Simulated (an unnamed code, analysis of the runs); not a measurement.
# Scatterers in a linear Se chain, part 2 of 5

Wanted: T(E), conductance and thermopower of the chain with each of a few defects.

unnamed code; DFT LDA, plane waves, PAW; relaxation of a chain's period (the session's first sound run).

So far. Step 2 (Relaxing the period): The cell's length comes to 2.336 Å with no moment.

## 3. The perfect wire

This step: DFT LDA, plane waves, PAW; channels and complex bands of a perfect chain (unnamed code).

At the relaxed period the Bloch states of the perfect chain are found at each energy: those that move forward count the open channels, and those that decay describe how a disturbance dies away inside the wire itself. An energy step of 0.035 eV is under the 0.039 eV that the program asks for its thermal average at 300 K.

The input, input.yaml:

```yaml
crystal:
  lattice:
    - [7.5, 0.0, 0.0]
    - [0.0, 7.5, 0.0]
    - [0.0, 0.0, 2.335727853]
  atoms:
    - { symbol: Se, position: [0.5, 0.5, 0.0] }
kpoints:
  mp_grid: { grid: [1, 1, 35] }
scf:
  occupations: { method: fermi_dirac, width: 0.05 }
hamiltonian:
  xc: lda
output:
  transmission:
    e_range: [-2, 2]
    de: 0.035
    kmesh: [1, 1]
    reduced_basis: true
    leads: [[0, 0]]
```

On the command line:

```console
$ dft run input.yaml --threads 4 --pin off --max-ram 8192MiB --backend cpu --events-out ev --progress --plain --runs-dir out
```

Numbers of over 12 decimals in the logs are rounded to 6 here.

Output:

```text
[...]
Crystal: 1 atoms, lattice volume = 131.385 Å³
Basis set: ecut = 420 eV, 2535 PW (Γ)
Bands: 12, of which v1, the nominal top of the filled ones, is band 8 counted from 1 (7 counted from 0)
Symmetry: 16 space group operations
[...]
k-points: 18 of 35
[...]
SCF iter   1: F=—  HF=-5382.420880 eV  |F-HF|=—  |Δ(HF+E_count)|=         —  Δρ=3.66e-3  dr2=2.06e-2  ethr=1.77e-3  ⟨swp⟩=5.8  Hψ=1303  notcnv=0
[...]
SCF iter   6: F=-5382.416180 eV  HF=-5382.416180 eV  |F-HF|=6.31e-10  |Δ(HF+E_count)|=  9.84e-10  Δρ=3.14e-7  dr2=1.07e-10  ethr=7.84e-12  ⟨swp⟩=1.3  Hψ=728  notcnv=0
SCF 1 converged in 6 iterations: F = -5382.416180 eV  dr2 = 1.07e-10
[...]
transmission: 3 of 18 steps passed
transmission: 6 of 18 steps passed
[...]
transmission: 18 of 18 steps passed
SCF converged after 6 iterations
Free energy (F): -5382.416180 eV
[...]
Internal energy: -5382.409806 eV  (E = F + TS)
E sigma→0 (E₀):  -5382.412993 eV
Entropy (-TS):   -0.006374 eV (-6.374 meV/atom)
Fermi energy:    -3.082373 eV
[...]
--- Band table (eV; the first three rows and the last of 18) ---
  k-point 0: bands = [... 4 lower, -51.1087, -18.1505, -6.3510, -6.3510, 0.8704, 2.6859, 3.7141, 4.1945]
  k-point 1: bands = [... 4 lower, -51.1086, -18.1290, -6.3300, -6.3300, 0.8919, 2.7082, 3.7363, 4.2163]
  k-point 2: bands = [... 4 lower, -51.1085, -18.0646, -6.2674, -6.2674, 0.9558, 2.7752, 3.8027, 4.2818]
  k-point 17: bands = [... 4 lower, -51.1033, -12.6862, -9.8156, -2.0851, -2.0851, 4.3718, 4.3718, 7.3319]
--- Transmission ---
  basis      : 497 plane waves across, 3 finite elements along
  points     : 1, standing for a mesh of 1 x 1
  filling    : by the input's occupations and mesh, since the crystals that have channels conduct as metals do. If one of these is a semiconductor, that mesh has misplaced its level
  energies   : 115 from -2.000000 to 1.990000 eV about the Fermi level, 0.035000 eV apart; the leads are filled to 0.000000 eV, and channels, transmission and decay are at -0.005000 eV
  crystal 0  : Se1, at the sites [0, 0], period 2.3357 Å: whole cells are its period
    offset         : up to 0.0000 Å between an atom of the period and one for which it stands
    filled         : 4.9 meV over the level at which it is neutral
    channels       : 3.000000e0 a spin
    conductance    : 4.1323e14 S/m² at 300 K; may be off by some 0.0 % by where its bands' edges are placed, 0.0 % from the distance to neutral
```

The job ended after 7.3 s (4 threads of Arm Neoverse V1, shared host; peak memory 0.41 GiB).

The column dr2 measures how far the density is from self-consistency, as an energy; F and HF (Harris–Foulkes) agree once it is small.

This step gave:

```yaml
energy_at_zero_smearing: -5382.4130 eV
channels_at_the_energy_nearest_the_fermi_level_one_spin: 3
conductance_of_the_lead_as_this_run_defines_it: 3.000 G₀
band_gap: 0 eV
```

Table of open channels of the lead, one spin by energy, zero at the Fermi level:

| energy (eV) | open channels of the lead, one spin |
| --- | --- |
| -2.0000 | 3 |
| -1.7550 | 3 |
| -1.5100 | 3 |
| -1.2650 | 3 |
| -0.9850 | 3 |
| -0.7400 | 3 |
| -0.4950 | 3 |
| -0.2500 | 3 |
| -0.0050 | 3 |
| 0.2400 | 3 |
| 0.4850 | 3 |
| 0.7650 | 3 |
| 1.0100 | 3 |
| 1.2550 | 1 |
| 1.5000 | 1 |
| 1.7450 | 1 |

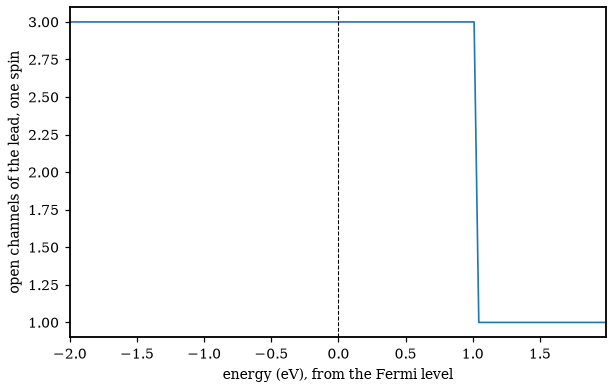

Open channels of the lead, one spin, plotted against energy.

The slowest values at each energy, most degenerate partners merged, listed up to 1.5 1/Å. The Im kz of the slowest decaying states by energy, zero at the Fermi level:

```csv
energy (eV),decay 1 (Å⁻¹),decay 2 (Å⁻¹),decay 3 (Å⁻¹),decay 4 (Å⁻¹)
-2.000,1.26,1.43,-,-
-1.510,1.21,1.39,1.49,-
-0.985,1.15,1.34,1.44,1.47
-0.495,1.09,1.29,1.39,1.43
-0.005,1.03,1.24,1.35,1.38
0.485,0.961,1.18,1.30,1.34
1.010,0.886,1.12,1.24,1.29
1.500,0.184,0.809,1.06,1.19
```

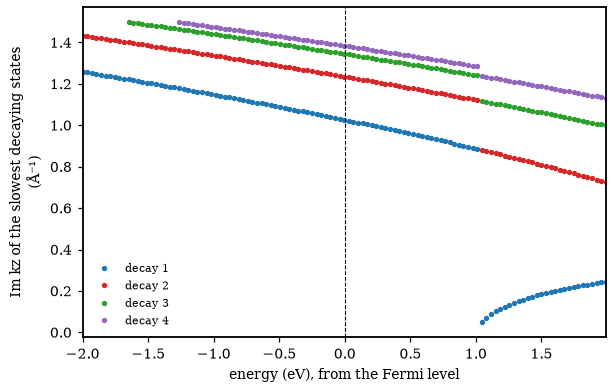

Im kz of the slowest decaying states against energy.

By hand: the program gives 4.1323 × 10^14 S/m² over the cell's cross-section of 56.25 Å² = 5.625 × 10^-19 m², so one cell conducts 2.324 × 10^-4 S. Divided by G0 = 2e²/h = 7.748 × 10^-5 S this is 3.00 G0, a resistance of 4.30 kΩ.

At the computed energy nearest the Fermi level there are 3 channels a spin, and the thermal average gives 3.00 G₀.

## 4. Transmission between the leads, 14 atoms, defect one atom moved sideways, not relaxed

This step: DFT LDA, plane waves, PAW; transmission of a junction in a chain (unnamed code).

System of this step: linear Se chain, one atom moved sideways, not relaxed. The cell holds 14 atoms: 14 Se. Cell: a = 7.500 Å, b = 7.500 Å, c = 32.700 Å, α = 90.0°, β = 90.0°, γ = 90.0°. Regions: held atoms, 8 atoms (8 Se); free atoms, 6 atoms (6 Se). Vacuum lies along a and b. The structure's axis is c.

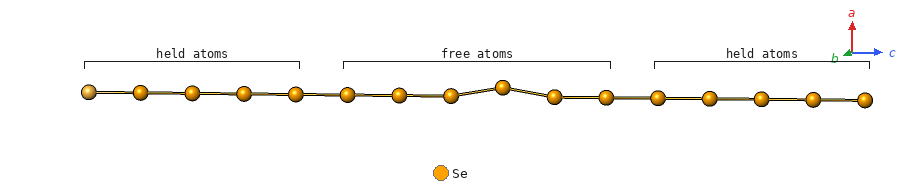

The cell of this step (selenium orange). Some periodic images of atoms are drawn too.

The cell is now read as a scatterer between two semi-infinite leads, named by two sites one period apart. The scattering states in its self-consistent potential are matched to the leads' states at each energy. One point across is taken, as for a wire in vacuum.

The input, input.yaml:

```yaml
crystal:
  lattice:
    - [7.5, 0.0, 0.0]
    - [0.0, 7.5, 0.0]
    - [0.0, 0.0, 32.7001899415]
  atoms:
    - { symbol: Se, position: [0.5, 0.5, 0.0] }
    - { symbol: Se, position: [0.5, 0.5, 0.071428571] }
    - { symbol: Se, position: [0.5, 0.5, 0.142857143] }
    - { symbol: Se, position: [0.5, 0.5, 0.214285714] }
    - { symbol: Se, position: [0.5, 0.5, 0.285714286] }
    - { symbol: Se, position: [0.5, 0.5, 0.357142857] }
    - { symbol: Se, position: [0.5, 0.5, 0.428571429] }
    - { symbol: Se, position: [0.553333333, 0.5, 0.5] }
    - { symbol: Se, position: [0.5, 0.5, 0.571428571] }
    - { symbol: Se, position: [0.5, 0.5, 0.642857143] }
    - { symbol: Se, position: [0.5, 0.5, 0.714285714] }
    - { symbol: Se, position: [0.5, 0.5, 0.785714286] }
    - { symbol: Se, position: [0.5, 0.5, 0.857142857] }
    - { symbol: Se, position: [0.5, 0.5, 0.928571429] }
kpoints:
  mp_grid: { grid: [1, 1, 4] }
scf:
  occupations: { method: fermi_dirac, width: 0.05 }
hamiltonian:
  xc: lda
output:
  transmission:
    e_range: [-2, 2]
    de: 0.035
    kmesh: [1, 1]
    reduced_basis: true
    leads: [[13, 0]]
  dos: { projected: true, e_range: [-4, 3] }
  write_potential: true
  write_density: true
  volumetric_format: npy
  elf: true
```

Output:

```text
[...]
Crystal: 14 atoms, lattice volume = 1839.386 Å³
Basis set: ecut = 420 eV, 35973 PW (Γ)
Bands: 135, of which v1, the nominal top of the filled ones, is band 112 counted from 1 (111 counted from 0)
Symmetry: 4 space group operations
[...]
k-points: 3 of 4
[...]
SCF iter   1: F=—  HF=-75354.011855 eV  |F-HF|=—  |Δ(HF+E_count)|=         —  Δρ=3.91e-3  dr2=3.53e-1  ethr=1.77e-3  ⟨swp⟩=6.0  Hψ=1563  notcnv=0  defer=7
[...]
SCF iter   7: F=-75353.910612 eV  HF=-75353.910612 eV  |F-HF|=4.72e-8  |Δ(HF+E_count)|=   1.42e-7  Δρ=1.39e-6  dr2=6.09e-8  ethr=4.46e-11  ⟨swp⟩=11.7  Hψ=1407  notcnv=0
SCF 1 converged in 7 iterations: F = -75353.910612 eV  dr2 = 6.09e-8
[...]
transmission: 41 of 246 steps passed
transmission: 82 of 246 steps passed
[...]
transmission: 246 of 246 steps passed
WARN: The output density's exchange-correlation potential varies sharply where the density is thin. Do not read a vacuum level from v_tot or v_xc, or from such a field of the output density. On a cell that repeats whose density bears no net charge and no dipole along the vacuum's axis use v_es (v_loc + v_h of the components); under efield.dipole_correction with no amplitude use v_es + v_field, which holds any externa [...]
SCF converged after 7 iterations
Free energy (F): -75353.910612 eV
[...]
Internal energy: -75353.813552 eV  (E = F + TS)
E sigma→0 (E₀):  -75353.862082 eV
Entropy (-TS):   -0.097060 eV (-6.933 meV/atom)
Fermi energy:    -3.070773 eV
[...]
--- Band table (eV) ---
  k-point 0: bands = [... 108 lower, -3.9679, -3.3872, -3.3851, -3.3704, -3.3505, -2.5694, -2.4876, -2.4859, ... 19 higher]
  k-point 1: bands = [... 108 lower, -3.6388, -3.6232, -3.4175, -3.1350, -3.0576, -2.7478, -2.6786, -2.3502, ... 19 higher]
  k-point 2: bands = [... 108 lower, -3.8743, -3.8605, -3.0429, -2.9818, -2.9043, -2.8955, -2.5883, -2.5790, ... 19 higher]
--- Transmission ---
  basis      : 497 plane waves across, 41 finite elements along
  points     : 1, standing for a mesh of 1 x 1
[...]
crystal 0  : Se1, at the sites [13, 0], period 2.3357 Å, over 30.36 Å; its Hamiltonian steps by up to 3.4 meV
[...]
filled         : 11.7 meV over the level at which it is neutral
    channels       : 3.000000e0 a spin
[...]
junction   : crystal 0 to crystal 0, 0.47 to 30.83 Å
    transmission   : 2.972340e0 a spin
    error estimate : 5.215952e-4 a spin from the reduction of the transverse basis, at the most 1.800371e-3 at -1.265000 eV
    conductance    : 4.0937e14 S/m² at 300 K (4.0936e14 on every other energy)
    error estimate : 0.0 % from the energy spacing and 0.0 % from band edges of the leads and from resonances (wavevectors taken as independent; lower de), 0.0 % from the reduction of the transverse basis, 0.0 % from the steps of its leads' Hamiltonians or their offsets (lay more layers), 0.0 % from the distance to neutral
    resistance     : 2.2879e-5 Ω µm² beyond half of each lead's own
```

The job ended after 48 s (4 threads; peak memory 2.8 GiB).

Numbers from this step:

```yaml
energy_at_zero_smearing: -75353.8621 eV
transmission_at_the_energy_nearest_the_fermi_level_one_spin: 2.972
step_of_the_lead_s_hamiltonian: 3.4 meV
conductance_of_the_junction: 2.972 G₀
```

Transmission, one spin against energy, zero at the Fermi level:

```csv
energy (eV),"transmission, one spin"
-2.000,2.98
-1.510,3.00
-0.985,2.99
-0.495,2.98
-0.005,2.97
0.485,2.90
1.010,0.946
1.500,0.989
```

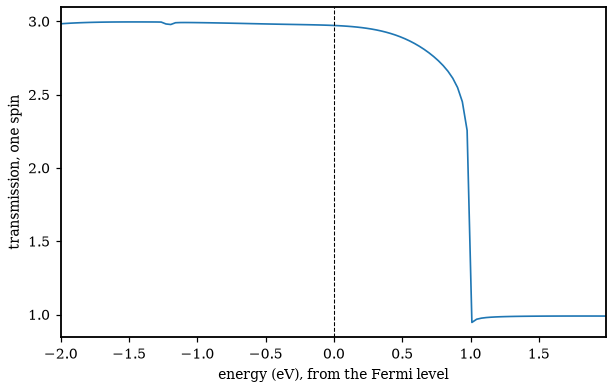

Transmission, one spin, plotted against energy.

The open channels of the lead, one spin by energy, zero at the Fermi level:

```csv
energy (eV),"open channels of the lead, one spin"
-2.0000,3
-1.7550,3
-1.5100,3
-1.2650,3
-0.9850,3
-0.7400,3
-0.4950,3
-0.2500,3
-0.0050,3
0.2400,3
0.4850,3
0.7650,3
1.0100,1
1.2550,1
1.5000,1
1.7450,1
```

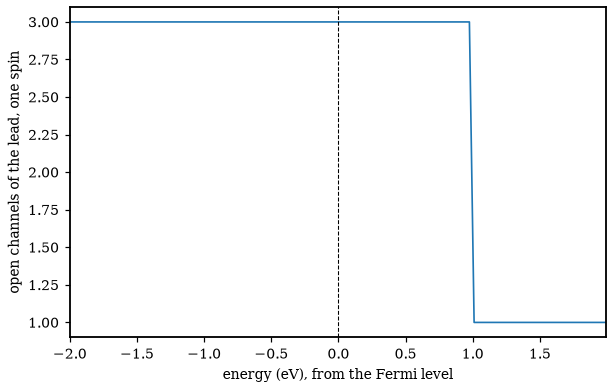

Open channels of the lead, one spin, plotted against energy.

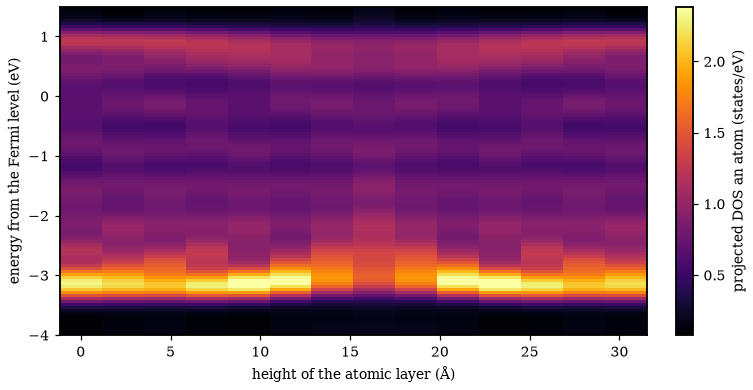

Projected DOS an atom over height of the atomic layer and energy from the Fermi level. Layers: Se Se Se Se Se Se Se Se Se Se Se Se Se Se (hydrogen named only where alone); broadened by a Gaussian of 0.15 eV, since few k-points sample the long cell.

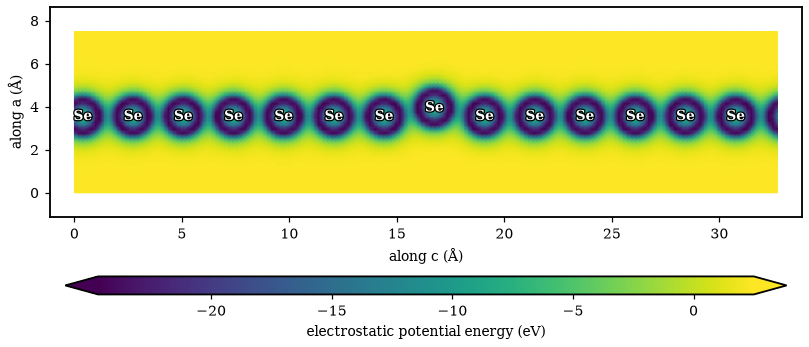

Electrostatic potential energy in the ca plane at fractional y = 0.500, with atoms of Se within 0.2 Å of it. With pseudopotentials it is smooth inside the atoms' cores, unlike the true potential.

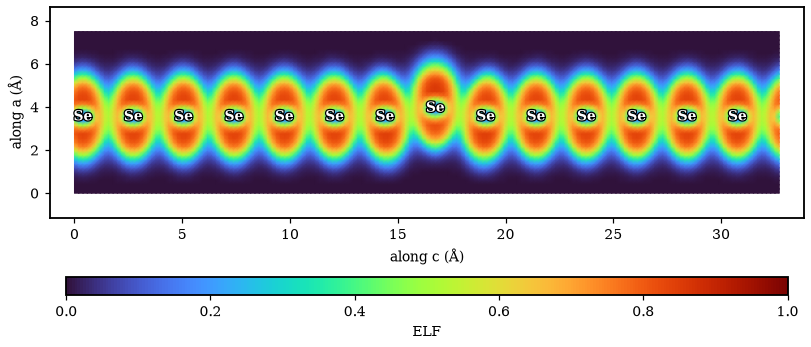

ELF in the ca plane at fractional y = 0.500, with atoms of Se within 0.2 Å of it. It is the smooth field of the valence electrons, not physical close to the nuclei.

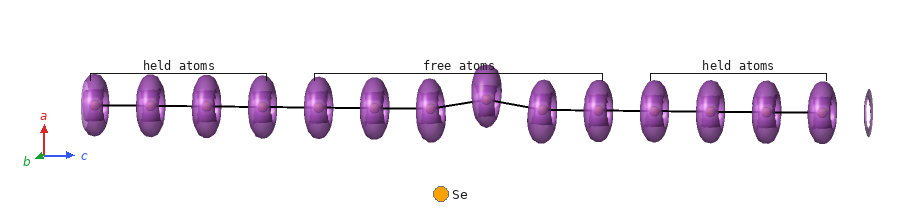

Surface of ELF = 0.78.

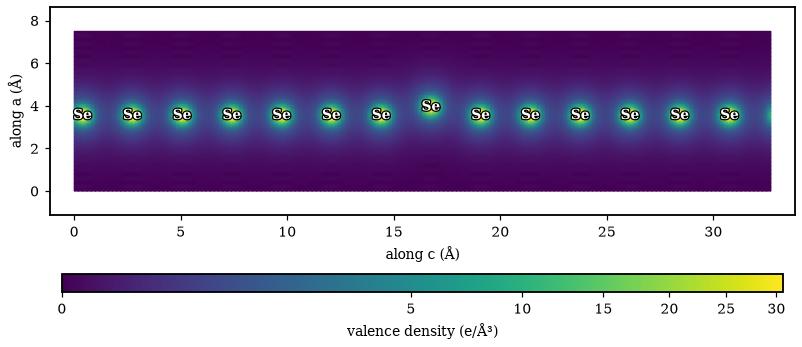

Valence density in the ca plane at fractional y = 0.500, with atoms of Se within 0.2 Å of it. It is the smooth field of the valence electrons, not physical close to the nuclei. The colour scale is stretched toward low values.

By hand: the program gives 4.0937 × 10^14 S/m² over the cell's cross-section of 56.25 Å² = 5.625 × 10^-19 m², so one cell conducts 2.303 × 10^-4 S. Divided by G0 = 2e²/h = 7.748 × 10^-5 S this is 2.97 G0, a resistance of 4.34 kΩ.

The conductance is 2.97 G₀, with 3 channels a spin open in the lead. The lead's Hamiltonian steps by 3.4 meV, which the program lets pass, though it counts in the error estimate.

## 5. Landauer integrals, 14 atoms

This step: Landauer integrals over the computed T(E), interpolated linearly between its energies (analysis of the runs above).

Conductance and thermopower are moments of T(E) over the thermal window; sliding the window along E stands for a gate that leaves T(E) rigid.

Numbers from this step:

| Quantity | Value |
| --- | --- |
| conductance at 300 K, interpolated from T(E) | 2.972 G₀ |
| thermopower at 300 K | 0.1054 μV/K |
| Lorenz number over L0 | 0.9991 |

T(E) held rigid; rough near sharp steps of T(E). Table of conductance at 300 K by shift of the leads' level:

```csv
shift of the leads' level (eV),conductance at 300 K (G₀)
-1.6,3.00
-1.4,3.00
-1.2,2.99
-1.0,2.99
-0.8,2.99
-0.6,2.98
-0.4,2.98
-0.2,2.98
0.0,2.97
0.2,2.96
0.4,2.92
0.6,2.84
0.8,2.69
1.0,1.56
1.2,0.984
1.4,0.988
1.6,0.990
```

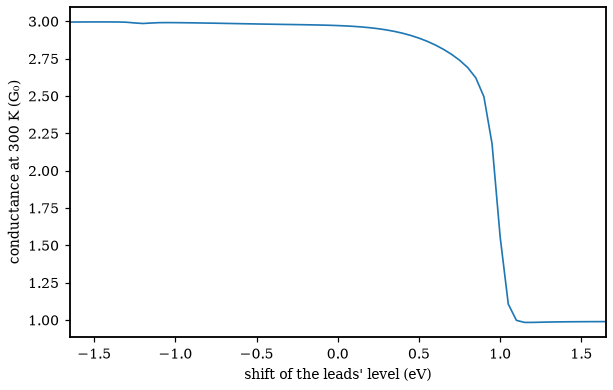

Conductance at 300 K, plotted against shift of the leads' level.

T(E) held rigid; rough near sharp steps of T(E). Thermopower at 300 K against shift of the leads' level:

| shift of the leads' level (eV) | thermopower at 300 K (μV/K) |
| --- | --- |
| -1.50 | -0.00408 |
| -1.25 | 0.230 |
| -1.00 | 0.0217 |
| -0.75 | 0.0467 |
| -0.50 | 0.0470 |
| -0.25 | 0.0423 |
| 0.00 | 0.105 |
| 0.25 | 0.362 |
| 0.50 | 0.983 |
| 0.75 | 2.40 |
| 1.00 | 53.6 |
| 1.25 | -0.166 |
| 1.50 | -0.0458 |

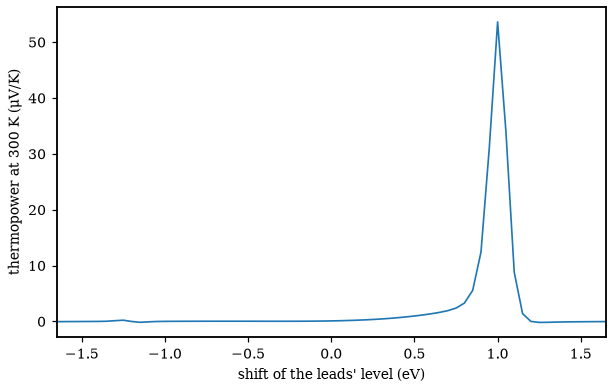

Thermopower at 300 K against shift of the leads' level.

The two levels move by half the bias each and T(E) is held rigid. Current from the zero-bias T(E) against bias:

```
bias (V)  current from the zero-bias T(E) (μA)
   0.000                                     0
   0.100                                  23.0
   0.200                                  46.0
   0.300                                  69.1
   0.400                                  92.1
   0.500                                   115
   0.600                                   138
   0.700                                   161
   0.800                                   184
   0.900                                   207
   1.000                                   229
   1.100                                   252
   1.200                                   275
   1.300                                   297
   1.400                                   320
   1.500                                   342
   1.600                                   364
   1.700                                   386
   1.800                                   407
   1.900                                   428
   2.000                                   447
```

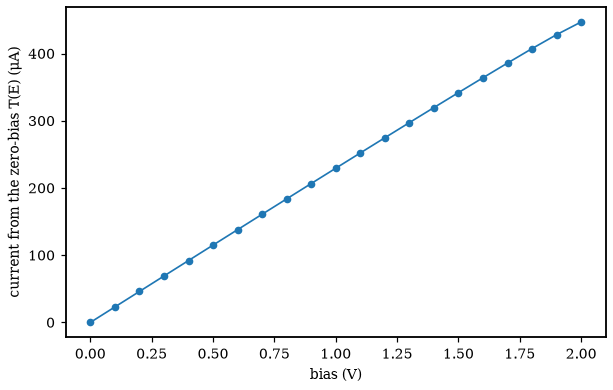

Current from the zero-bias T(E) against bias.

By hand, Mott's formula: S = −(π²k²T/3e) d ln T/dE, and π²k²T/3e = 7.33 μV/K × eV at 300 K. The computed T is 2.97 at -0.075 eV and 2.97 at +0.065 eV, so d ln T/dE ≈ -0.0137 per eV and S ≈ 0.100 μV/K, against 0.105 from the integrals.

The thermopower is 0.105 μV/K. The Lorenz ratio is 1.00, where the Wiedemann-Franz law gives 1. Moving the level by up to 0.1 eV either way gives 0.065 to 0.18 μV/K.

(Continued in part 3 of 5.)

[Logs are printed without paths, hosts, clocks, repeated set-up lines and the standing remarks that a program may print on its own settings, such as how far it seeks lower states.]

[Hosts, paths, dates, database ids (printed as entryN), source tags and the programs' standing remarks are cut or masked in the printed files.]
